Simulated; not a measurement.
# 1T-GeS₂ bilayer: electron bands in an electric field

1T-GeS₂ bilayer, with a = 3.413 Å in the plane. Computed with PBE (a plane-wave cutoff of 420 eV and 18 × 18 × 1 k-points). The field stands at right angles to the layer. Each panel has its zero at its own valence-band top.

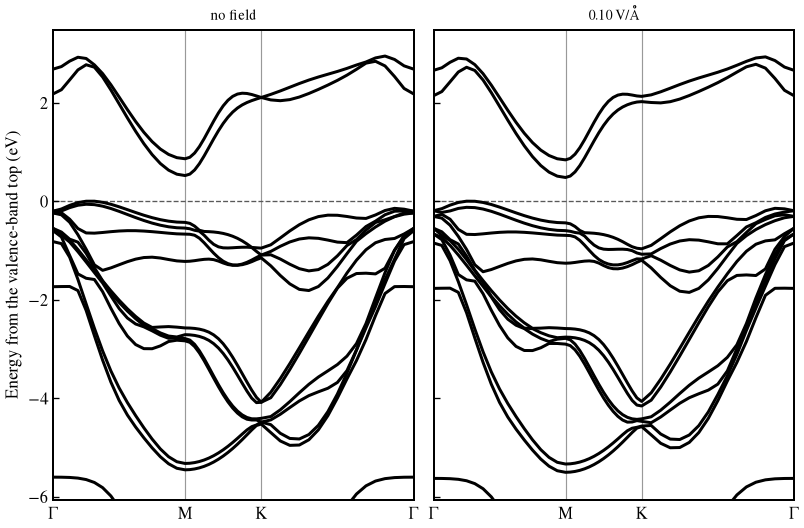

```
   field  gap on the path (eV)  smallest vertical gap (eV)                                     valence top  conduction bottom
no field                  0.52                        0.95  between Γ and M (about 31 % of the way from Γ)                  M
0.10 V/Å                  0.48                        0.92  between Γ and M (about 25 % of the way from Γ)                  M
```

The gap on this path is largest with no field, 0.52 eV, and smallest with 0.10 V/Å, 0.48 eV. PBE as a rule gives too small a gap, so the measured one is probably larger. Spin–orbit coupling isn't included.

What the underlying runs cost (PBE-D3(BJ), GeS2, 6 atoms, k-mesh 18×18×1, cutoff 420 eV), all on 4 threads of Intel Xeon Platinum 8488C (Sapphire Rapids), shared host:

| run | wall time |
| --- | --- |
| SCF, bands and DOS | 21 s |
| SCF and bands (altered settings) | 12 s |
